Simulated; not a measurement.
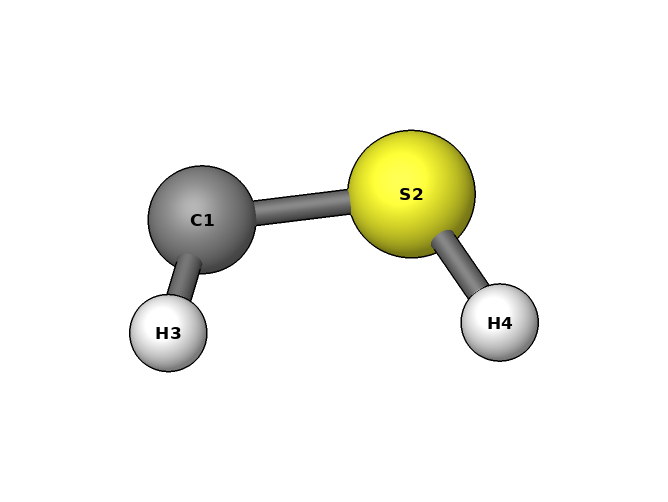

The questions are on Mulliken charges. The geometry was computed by an optimisation with PBE0-D4/def2-TZVP. No frequency run is at hand to confirm it as a minimum. Properties computed with RKS PBE0-D4/def2-TZVP.

Give the Mulliken charges atom by atom.

```tsv
atom	value (e)
C1	−0.28
S2	0.03
H3	0.14
H4	0.11
```

Mulliken values depend strongly on the basis set and can even reverse the polarity of a bond.

Time and hardware: the PBE0-D4/def2-TZVP run behind this (4 atoms in its input) took 3.1 s (wall time) on 2 threads of Arm Neoverse V2. The host was shared, and the program was a development build.
